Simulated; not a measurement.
Density-of-states calculation of SrV2O5

SrV2O5 (16 atoms in the cell), computed with DFT with PBE, PAW plane waves, no spin polarisation.

The structure is a generated one, with these elements put on the sites of a known structure type; it need not be a known phase. Figures and captions count atoms from 1; the log counts them from 0 in places.

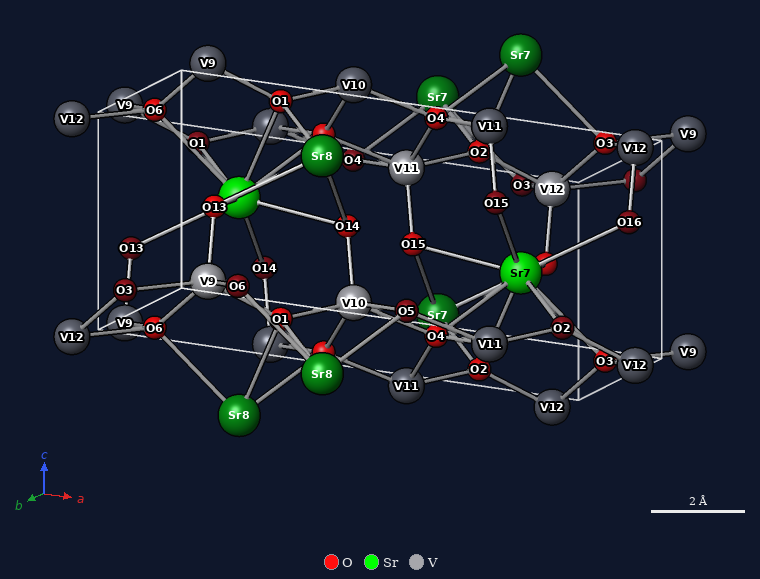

The structure as given in the input (ball-and-stick view of the cell of the calculation, seen at an oblique angle; neighbours outside the cell are drawn fainter; atoms are numbered from 1 in the order of the input).

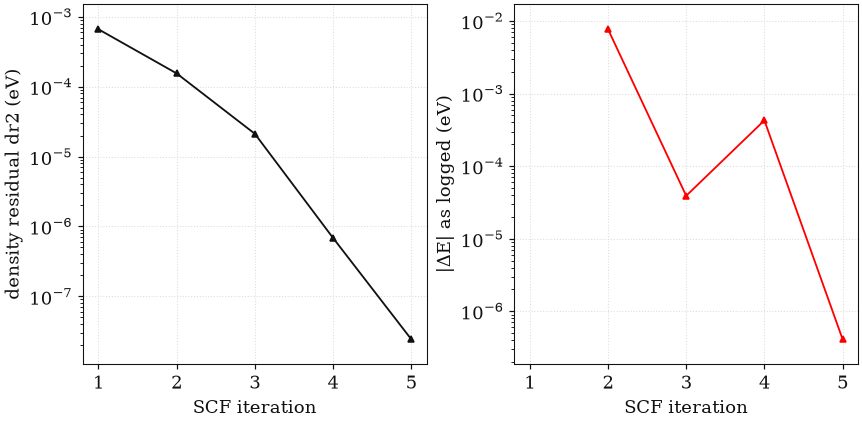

Convergence of the self-consistent field: density residual dr2 and size of the energy change against the SCF iteration. The residual falls at every step.

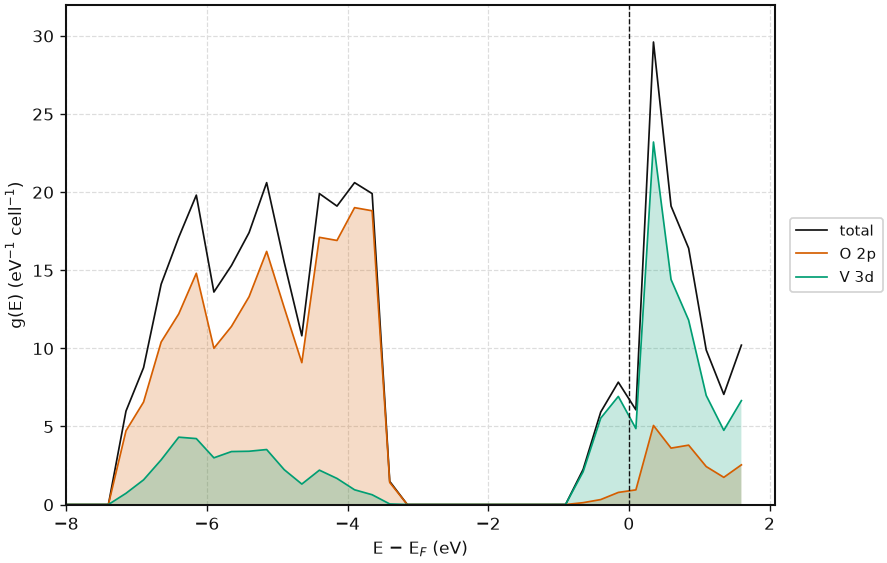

Density of states (projected on Löwdin-orthogonalised atomic shells), with energies from the Fermi level. The curves stop near 1.6 eV above the Fermi level, where the computed bands end.

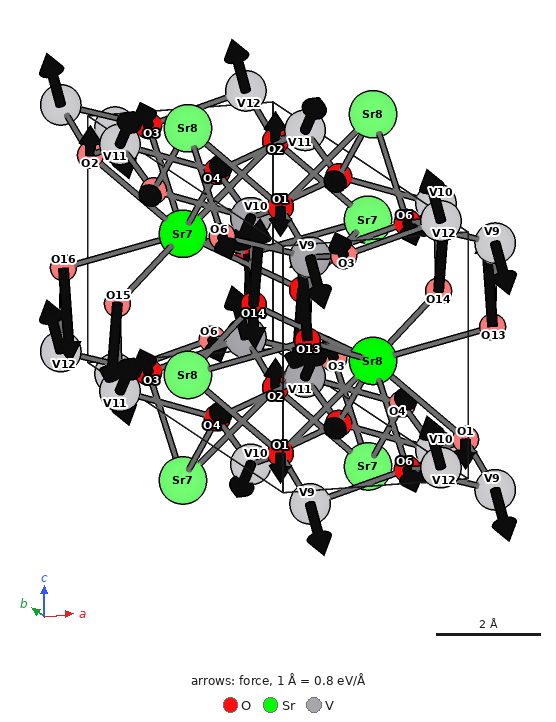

Forces on the atoms as black arrows (ball-and-stick view of the cell of the calculation, set on other vectors, seen slightly off an axis; neighbours outside the cell are drawn fainter; atoms are numbered from 1 in the order of the input). The largest act on O13, O14, O15, O16 (1.49 eV/Å); all 4 V atoms (0.97 eV/Å); O3, O4, O5, O6 (0.51 eV/Å); O1, O2 (0.49 eV/Å). The geometry is not a stationary point of this energy.

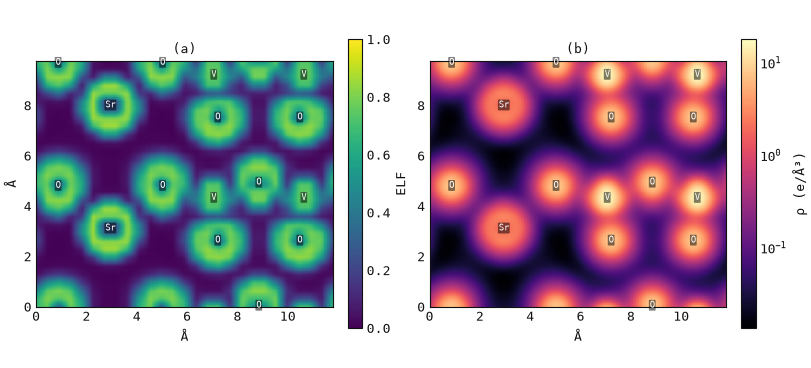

(a) electron localisation function; (b) valence pseudo-density on the plane of lattice vectors 1 and 3 of the input at fractional height 0.750 along vector 2, 1 × 2 cells, interpolated from points about 0.3 Å apart. The plane passes within 0.2 Å of O, Sr and V sites. The density in this plane falls to 0.015 e/Å³ at its lowest. The fields are smooth PAW fields, not the true ones close to the nuclei.

The input and output of the run follow.

### The input
```yaml
crystal:
  lattice:
    - [11.793874, 0.0, 0.0]
    - [0.0, 3.77361, 0.0]
    - [0.0, 0.0, 4.890293]
  atoms:
    - { symbol: O, position: [0.25, 0.25, 0.987] }
    - { symbol: O, position: [0.75, 0.75, 0.013] }
    - { symbol: O, position: [0.9259, 0.25, 0.014] }
    - { symbol: O, position: [0.5741, 0.25, 0.014] }
    - { symbol: O, position: [0.4259, 0.75, 0.986] }
    - { symbol: O, position: [0.0741, 0.75, 0.986] }
    - { symbol: Sr, position: [0.75, 0.25, 0.36] }
    - { symbol: Sr, position: [0.25, 0.75, 0.64] }
    - { symbol: V, position: [0.0983, 0.25, 0.1111] }
    - { symbol: V, position: [0.4017, 0.25, 0.1111] }
    - { symbol: V, position: [0.5983, 0.75, 0.8889] }
    - { symbol: V, position: [0.9017, 0.75, 0.8889] }
    - { symbol: O, position: [0.1116, 0.25, 0.458] }
    - { symbol: O, position: [0.3884, 0.25, 0.458] }
    - { symbol: O, position: [0.6116, 0.75, 0.542] }
    - { symbol: O, position: [0.8884, 0.75, 0.542] }
  symmetry: { tolerance: 0.0003 }
kpoints:
  mp_grid: { grid: [3, 9, 7], shift: [0, 0, 0] }
magnetization:
  spin_polarized: false
scf:
  occupations: { method: fermi_dirac }
  lower_state_search: "off"
  max_iter: 200
hamiltonian:
  pseudopotentials: { kind: paw }
  xc: pbe
basis:
  ecutwfc: 420
  fft_grid_basis: typed
output:
  forces: true
  stress: true
  eigenvalues: true
  bader: true
  populations: true
  elf: true
  write_potential: true
  volumetric_format: npy
  dos:
    e_range: [-12, 8]
    de: 0.05
    projected: { site_lists: { O: [O], Sr: [Sr], V: [V] } }
checkpoint:
  read: saved_state
```

### The program's output
```
Warning: checkpoint.read: basis.xc_grid differs: saved 1, current 2 (points along each axis for each point of the dense box; where the key is left out runs that use forces, runs that use the stress, dielectric runs by a finite field, finite-displacement phonons, runs of phonons.displacement_patterns under a GGA or a meta-GGA, phonons by method: dfpt, dielectric runs by the response, runs on support functions, runs on PAW files under a meta-GGA or a hybrid on one, runs at kind: all_electron or under a hybrid on a GGA, runs under a text's formulas of a gradient, and runs on PAW files that evaluate rPW86 or Becke's exchange or LYP's correlation can take a finer level, which can go by the root key accuracy; a number is taken as typed: the saved number, typed, holds this deck to the state's level, where the deck is accepted there); the SCF iterates at this deck's level from the saved density; a trajectory continued from that state goes on on another energy surface; basis.xc_grid: 1, typed and accepted, keeps it on the saved one
Engine: dft, x86_64-unknown-linux-gnu
Pseudopotentials: kind: paw
Pseudopotential: O, paw, valence charge 6, recommended cutoff 420 eV (normal), O.paw
Pseudopotential: Sr, paw, valence charge 10, recommended cutoff 420 eV (normal), Sr.paw
Pseudopotential: V, paw, valence charge 13, recommended cutoff 420 eV (normal), V.paw
Functional definition: PBE
  parameter kappa = 0.804
  parameter beta = 0.06672455060314922
  exchange = pbe_x(kappa = kappa, mu = beta*pi^2/3)
  correlation = pbe_c(beta = beta)
Crystal: 16 atoms, lattice volume = 217.645 Å³
Basis set: ecut = 420 eV, 4283 PW (Γ), exchange–correlation on 160×54×72 points (8 copies of the dense FFT grid, shifted against one another)
Bands: 82, of which v1, the nominal top of the filled ones, is band 66 counted from 1 (65 counted from 0)
Symmetry: 8 space group operations
Space group: Pmmn (ITA 59), of the structure as read, at distance tolerance 1.8e-3 Å
k-points: 40 of 189
Non-local potential: O, projectors of the file, l = 0: 2, l = 1: 2, l = 2: 1
Non-local potential: Sr, projectors of the file, l = 0: 3, l = 1: 2, l = 2: 2
Non-local potential: V, projectors of the file, l = 0: 3, l = 1: 2, l = 2: 3, l = 3: 1
PAW form: soft (Blöchl's): semilocal exchange-correlation on the pseudo side does not see the compensation charge
PAW one-centre angular grid: O, 110 points (default); XC on 64 Gauss nodes
PAW one-centre angular grid: Sr, 110 points (default); XC on 64 Gauss nodes
PAW one-centre angular grid: V, 590 points (default); XC on 64 Gauss nodes
Initial density: read from a saved state, or passed on in memory by an earlier SCF of this step, an earlier step, the calling program or the single point that the run made first
Initial wavefunctions: pseudopotential atomic-orbital guess
Functional: x = pbe(κ = 0.804, μ = 0.2195149727645171), c = pbe(β = 0.06672455060314922)
iter 1 solved again at ethr=2.40e-6 eV; its pass at ethr=3.10e-3 eV (dr2=3.17e-3 eV) is discarded
SCF iter   1: F=—  HF=-24428.495620 eV  |F-HF|=—  |Δ(HF+E_count)|=         —  Δρ=1.06e-3  dr2=6.64e-4  ethr=2.40e-6  ⟨swp⟩=3.0  Hψ=21743  notcnv=0
preconditioner: auto → LDOS  [metal: Δε(μ)=0.129 eV  Ē_g=10.462 eV  σ=0.100 eV  W_gap=0.30  n_scr=60 (ndim 8)  ℏωp=24.7 eV  f_vac=0.065  D(μ)=8.39/eV (n_scr^D=66)  β→1.0]
SCF iter   2: F=—  HF=-24428.503324 eV  |F-HF|=—  |Δ(HF+E_count)|=   7.70e-3  Δρ=3.07e-4  dr2=1.55e-4  ethr=5.03e-7  ⟨swp⟩=2.0  Hψ=5239  notcnv=0
SCF iter   3: F=—  HF=-24428.503285 eV  |F-HF|=—  |Δ(HF+E_count)|=   3.90e-5  Δρ=1.11e-4  dr2=2.12e-5  ethr=1.17e-7  ⟨swp⟩=2.0  Hψ=5150  notcnv=0
SCF iter   4: F=—  HF=-24428.502857 eV  |F-HF|=—  |Δ(HF+E_count)|=   4.27e-4  Δρ=2.05e-5  dr2=6.85e-7  ethr=1.61e-8  ⟨swp⟩=2.0  Hψ=4499  notcnv=0
SCF iter   5: F=-24428.502858 eV  HF=-24428.502858 eV  |F-HF|=2.27e-9  |Δ(HF+E_count)|=   4.12e-7  Δρ=4.22e-6  dr2=2.43e-8  ethr=7.58e-11  ⟨swp⟩=12.0  Hψ=26072  notcnv=0
SCF 1 converged in 5 iterations: F = -24428.502858 eV  dr2 = 2.43e-8
  greatest PAW one-centre occupation: 1.000 electrons in one spin orbital (limit 2), on the V atom at site 11 (counted from 0), in its partial waves of l = 0
SCF converged after 5 iterations
Free energy (F): -24428.502858 eV
Harris-Foulkes:  -24428.502858 eV  (|F-HF|=2.27e-9)
Internal energy: -24428.201836 eV  (E = F + TS)
E sigma→0 (E₀):  -24428.352347 eV
Entropy (-TS):   -0.301022 eV (-18.814 meV/atom)
Fermi energy:    9.473632 eV
--- Per-component energies (eV) ---
  E_band       = -1279.858644
  E_kinetic    = 3567.149976
  E_local      = -10968.589204  (includes V_loc(G=0)·N_el)
  E_nonlocal   = 689.683204
  E_hartree    = 4282.490228
  E_xc         = -1602.199051
  E_vxc        = -1920.998350  (∫ρ·V_xc dr)
  E_paw        = -11409.915575  (= ΣΔE_a)
  E_vpaw       = -1212.106911  (= ΣTr[D̂ρ^β])
  E_aug_tail   = 0.025349  (compensation charges beyond the density's cutoff)
  E_ewald      = -8986.846764
  E_smearing   = -0.301022  (= −TS)
  E_closure    = -0.000000  (closes the sum)
  Σ components = -24428.502858   (vs F -24428.502858, Δ=0.00e0)
--- Forces (eV/Å), atoms counted from 1 ---
  atom   1  O      0.00000000     0.00000000     0.48582772
  atom   2  O      0.00000000     0.00000000    -0.48582772
  atom   3  O      0.42509470     0.00000000    -0.28501972
  atom   4  O     -0.42509470     0.00000000    -0.28501972
  atom   5  O      0.42509470     0.00000000     0.28501972
  atom   6  O     -0.42509470     0.00000000     0.28501972
  atom   7  Sr     0.00000000     0.00000000     0.12111527
  atom   8  Sr     0.00000000     0.00000000    -0.12111527
  atom   9  V     -0.69002688     0.00000000     0.68170220
  atom  10  V      0.69002688     0.00000000     0.68170220
  atom  11  V     -0.69002688     0.00000000    -0.68170220
  atom  12  V      0.69002688     0.00000000    -0.68170220
  atom  13  O      0.33135619     0.00000000    -1.45609022
  atom  14  O     -0.33135619     0.00000000    -1.45609022
  atom  15  O      0.33135619     0.00000000     1.45609022
  atom  16  O     -0.33135619     0.00000000     1.45609022
  max |Σ_I F_I| component: 2.22e-16 eV/Å
--- Stress (GPa, compression-positive) ---
       -9.031974       0.000000       0.000000
        0.000000      -7.263002       0.000000
        0.000000       0.000000      -7.285540
  P = ⅓ Tr σ = -7.8602 GPa (-78.602 kbar)
--- Band table (eV; the first three rows and the last of 40) ---
  k-point 0: bands = ["-56.5972", "-56.5962", "-56.5891", "-56.5881", "-30.8979", "-30.8963", "-30.8824", "-30.8808", "-30.3074", "-30.2736", "-30.2618", "-30.2396", "-30.2380", "-30.2277", "-30.2098", "-30.2083", "-25.7362", "-25.7361", "-10.6893", "-10.4557", "-10.3420", "-9.8870", "-9.8705", "-9.5559", "-9.5538", "-9.5235", "-9.4815", "-9.3469", "-7.6518", "-7.6516", "-7.5091", "-7.4735", "-7.4064", "-7.3598", "2.7284", "2.8918", "2.9558", "2.9978", "3.1679", "3.3877", "3.4313", "3.6660", "3.9114", "4.0022", "4.0340", "4.0823", "4.2107", "4.3829", "4.3922", "4.4417", "4.4561", "4.7516", "4.7528", "4.7637", "4.8756", "4.9356", "5.1751", "5.1934", "5.2359", "5.2385", "5.3615", "5.3856", "5.5695", "5.8710", "8.6816", "9.0283", "9.6485", "9.7493", "9.8061", "10.0182", "10.1005", "10.2769", "10.6440", "10.7234", "10.7319", "10.7893", "10.8517", "10.9427", "11.0680", "11.1342", "11.4749", "11.6829"]
  k-point 1: bands = ["-56.5972", "-56.5962", "-56.5891", "-56.5881", "-30.8980", "-30.8964", "-30.8827", "-30.8810", "-30.3073", "-30.2735", "-30.2618", "-30.2396", "-30.2380", "-30.2277", "-30.2098", "-30.2083", "-25.7359", "-25.7358", "-10.6987", "-10.4300", "-10.3604", "-9.8807", "-9.8454", "-9.5669", "-9.5470", "-9.5278", "-9.4734", "-9.3657", "-7.6512", "-7.6509", "-7.4997", "-7.4643", "-7.4044", "-7.3616", "2.7206", "2.8887", "2.9511", "2.9816", "3.1006", "3.2440", "3.3769", "3.4862", "3.7769", "3.8001", "3.9083", "4.2571", "4.2786", "4.3147", "4.3271", "4.3517", "4.5130", "4.7279", "4.8414", "4.8667", "4.9839", "5.0571", "5.1632", "5.2586", "5.2819", "5.2820", "5.4050", "5.4207", "5.6132", "5.8854", "8.6967", "9.0328", "9.6641", "9.7350", "9.8222", "10.0213", "10.0790", "10.3329", "10.6457", "10.7220", "10.7498", "10.8426", "10.8824", "10.9372", "11.0977", "11.2323", "11.5068", "11.6697"]
  k-point 2: bands = ["-56.5972", "-56.5962", "-56.5891", "-56.5881", "-30.8984", "-30.8967", "-30.8833", "-30.8815", "-30.3072", "-30.2735", "-30.2618", "-30.2395", "-30.2380", "-30.2278", "-30.2098", "-30.2083", "-25.7353", "-25.7352", "-10.7197", "-10.3995", "-10.3658", "-9.8668", "-9.7839", "-9.5976", "-9.5687", "-9.4995", "-9.4494", "-9.4218", "-7.6497", "-7.6495", "-7.4793", "-7.4434", "-7.3985", "-7.3670", "2.7041", "2.8833", "2.9044", "2.9412", "2.9467", "2.9580", "3.3289", "3.3488", "3.4486", "3.4741", "3.9057", "4.0737", "4.1685", "4.2887", "4.3283", "4.4804", "4.5022", "4.5571", "4.9754", "4.9967", "5.0987", "5.1731", "5.2890", "5.3814", "5.4204", "5.4665", "5.4811", "5.4970", "5.6976", "5.9521", "8.7316", "9.0429", "9.7013", "9.7091", "9.8559", "10.0127", "10.0280", "10.4058", "10.6534", "10.7220", "10.7843", "10.8183", "10.9219", "11.0752", "11.1858", "11.3947", "11.6847", "11.7077"]
  k-point 39: bands = ["-56.5929", "-56.5925", "-56.5912", "-56.5908", "-30.8900", "-30.8893", "-30.8870", "-30.8862", "-30.3031", "-30.3009", "-30.2825", "-30.2817", "-30.2351", "-30.2343", "-30.2220", "-30.2213", "-25.7042", "-25.7042", "-10.4074", "-10.3927", "-9.8129", "-9.7978", "-9.6744", "-9.6633", "-9.6243", "-9.5932", "-9.3658", "-9.3603", "-7.7937", "-7.7852", "-7.6433", "-7.6390", "-7.3363", "-7.3339", "2.3425", "2.3889", "2.6934", "2.7519", "3.0245", "3.0461", "3.3563", "3.3887", "3.5126", "3.5253", "3.5737", "3.6829", "3.8400", "3.9237", "4.0160", "4.0601", "4.2301", "4.2694", "4.5968", "4.7077", "5.1036", "5.2010", "5.3249", "5.3665", "5.6196", "5.7198", "5.7988", "5.8174", "5.9426", "5.9544", "9.4138", "9.4405", "9.5924", "9.6144", "9.8238", "9.8271", "9.9809", "9.9817", "10.1934", "10.2029", "10.4481", "10.4829", "11.2383", "11.2953", "11.3400", "11.3513", "11.8304", "11.8764"]
--- Löwdin populations: 16 sites ---
  site symbol       q [e]
     0      O      6.8278
     1      O      6.8278
     2      O      6.8109
     3      O      6.8109
     4      O      6.8109
     5      O      6.8109
     6     Sr      8.2635
     7     Sr      8.2635
     8      V     11.7409
     9      V     11.7409
    10      V     11.7409
    11      V     11.7409
    12      O      6.7082
    13      O      6.7082
    14      O      6.7082
    15      O      6.7082
  spilling = 0.005889 (of n_electrons = 132.000000)
--- Bader charges: 16 sites ---
  site symbol  charge [e]  shift [e]
     0      O     -1.1907     0.0015
     1      O     -1.1907     0.0015
     2      O     -1.1898     0.0002
     3      O     -1.1899     0.0002
     4      O     -1.1898     0.0002
     5      O     -1.1898     0.0002
     6     Sr      1.6237     0.0000
     7     Sr      1.6237     0.0000
     8      V      1.9906     0.0047
     9      V      1.9906     0.0047
    10      V      1.9906     0.0047
    11      V      1.9906     0.0047
    12      O     -1.0172     0.0038
    13      O     -1.0173     0.0038
    14      O     -1.0173     0.0038
    15      O     -1.0173     0.0038
  estimated error of the sums over rays = 3.7e-4 e
```

### Key numbers

| quantity | value |
| --- | --- |
| outcome | converged |
| space group (tolerance 0.01 Å) | Pmmn (59) |
| electrons treated | 132 |
| free energy | −24428.5029 eV |
| Fermi energy | 9.474 eV |
| pressure | −7.86 GPa |
| largest force (length of the vector) | 1.493 eV/Å |
| hardware | 1 thread of an x86-64 CPU, shared host |
| wall time | 2.6 min |
| peak memory | 0.84 GiB |

### Remarks

The run has no spin polarisation, so a magnetic state may lie lower. The cell is under a tension of 7.9 GPa at this level, so it is not at its equilibrium volume.
